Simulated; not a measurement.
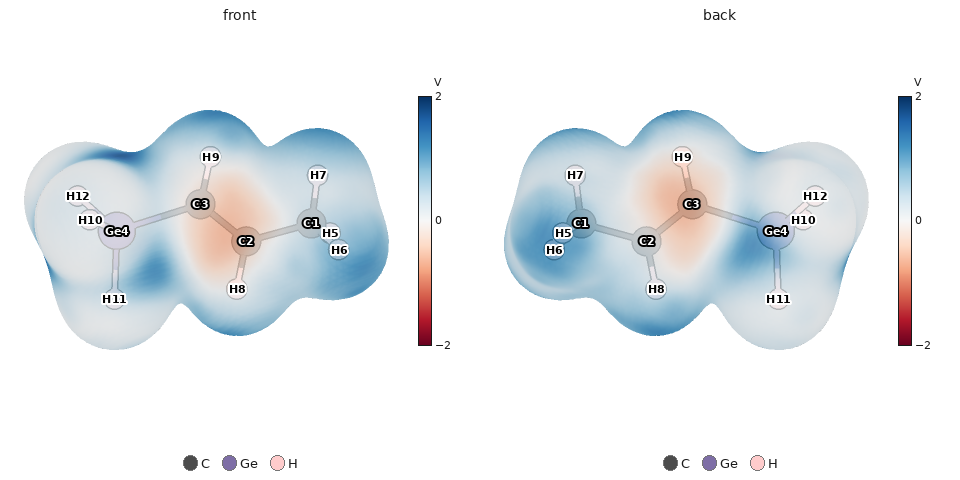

Figure. C₃H₈Ge (SMILES CC=[CH][GeH3]). The molecular electrostatic potential painted on the density surface at 0.004 e/bohr³, seen from the front and from behind; the colour scale runs from red (negative) to blue (positive).

Geometry: PBE0-D4/def2-TZVP.

Theory: RKS PBE0-D4/def2-TZVPP.

Input

```
crystal:
  periodic: [false, false, false]
  atoms:
    - {symbol: C, position_ang: [-1.824700, 0.748698, 0.753645]}
    - {symbol: C, position_ang: [-0.508755, 0.547309, 0.083525]}
    - {symbol: C, position_ang: [0.205129, -0.574879, 0.109752]}
    - {symbol: Ge, position_ang: [1.907381, -0.763236, -0.785816]}
    - {symbol: H, position_ang: [-2.595620, 1.017375, 0.024302]}
    - {symbol: H, position_ang: [-1.773685, 1.573923, 1.471167]}
    - {symbol: H, position_ang: [-2.147354, -0.149723, 1.282512]}
    - {symbol: H, position_ang: [-0.124477, 1.407272, -0.465541]}
    - {symbol: H, position_ang: [-0.187656, -1.428163, 0.661214]}
    - {symbol: H, position_ang: [3.024376, -1.102310, 0.218939]}
    - {symbol: H, position_ang: [2.243495, 0.562967, -1.489748]}
    - {symbol: H, position_ang: [1.858967, -1.894532, -1.829851]}
basis:
  gaussian: {orbitals: def2-TZVPP}
hamiltonian: {xc: pbe0, dispersion: d4}
output: {orbitals: {seedname: orbitals}}
```

Command:

```sh
dft run in.yaml --threads 4 --pin off --events-out ev --progress --plain --max-ram 10444MiB
```

> Which sites attract a positive test charge, and which a negative one?

A positive charge is drawn to the negative regions and a negative charge to the positive ones. The most negative region (about −0.7 V, or −16 kcal/mol for a unit charge) lies over the π face of C2 and C3, the most positive (about +1.5 V, or +35 kcal/mol for a unit charge) over Ge4.

Cost: the PBE0-D4/def2-TZVPP single point behind this (12 atoms in its input) took 4.1 s of wall time on 4 threads of Arm Neoverse V1. The host was shared, and the program was a development build.
